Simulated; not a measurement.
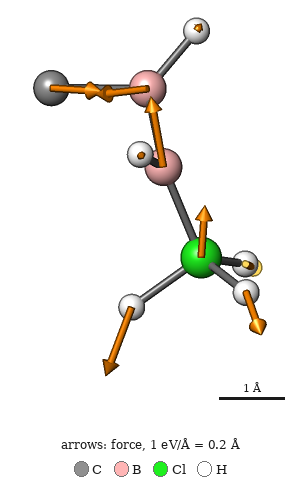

Starting geometry of CH₅B₂Cl with the computed forces as orange arrows. The picture is a ball-and-stick view, seen from a free direction.



Method: RKS PBE-D4/def2-SVP.

The input:
```yaml
crystal:
  periodic: [false, false, false]
  atoms:
    - {symbol: C, position_ang: [-1.640989, -0.325480, 2.196577]}
    - {symbol: B, position_ang: [0.126008, -0.567507, -0.141420]}
    - {symbol: B, position_ang: [-0.030932, -0.461782, 1.510675]}
    - {symbol: Cl, position_ang: [0.178850, 0.654641, -1.106458]}
    - {symbol: H, position_ang: [0.918319, 0.447477, -2.192354]}
    - {symbol: H, position_ang: [0.491605, 1.825218, -0.557975]}
    - {symbol: H, position_ang: [-1.070991, 0.761756, -1.548412]}
    - {symbol: H, position_ang: [0.137436, -1.666662, -0.634907]}
    - {symbol: H, position_ang: [0.865766, -0.475903, 2.303619]}
basis:
  gaussian: {orbitals: def2-SVP}
hamiltonian: {xc: pbe, dispersion: d4}
relax: {f_tol: 0.03, max_steps: 250}
```

Launched with:
```bash
dft run in.yaml --threads 2 --pin off --events-out ev --progress --plain --max-ram 4352MiB
```

> What follows when this structure is relaxed?

It isn't relaxed: the largest force vector, on H7, is 5.83 eV/Å. The final displacements have little in common with the starting forces (cosine between the two patterns −0.17). The largest move after the best rigid fit is that of H6, 4.29 Å. By element the largest moves are H 4.29 Å, Cl 2.06 Å, C 1.11 Å, B 0.95 Å. Among the contacts that change: Cl4–H6 1.330 → 6.067 Å, C1–H6 4.094 → 1.091 Å, B3–H5 3.929 → 1.352 Å, B2–Cl4 1.558 → 3.776 Å. New bonds form: B3–H5 (3.93 → 1.35 Å), C1–B2 (2.94 → 1.45 Å), C1–H6 (4.09 → 1.09 Å). Bonds break: B2–Cl4 (1.56 → 3.78 Å), Cl4–H5 (1.33 → 2.82 Å), Cl4–H6 (1.33 → 6.07 Å). Among the angles between lasting bonds that change: C1–B3–B2 118.7° → 53.6°, B3–B2–H8 117.8° → 156.4°, C1–B3–H9 115.4° → 151.0°. Among other motions, torsion angles change about B2–B3 by about 90°. The energy falls by 1772.4 kJ/mol in 71 accepted moves (74 points after the start). Largest force component: 5 eV/Å at the start, 0.0034 eV/Å at the end. The line search rejected the trial steps at points 42, 66, 72 of the run, counted from 0. The forces were under the threshold at step 65 (counted from 0), but the run went on from there.

Cost: the run behind this (9 atoms in its input) needed 1.7 min of wall time on 2 threads of Arm Neoverse V1. The host was shared with other jobs. The program was a development build.
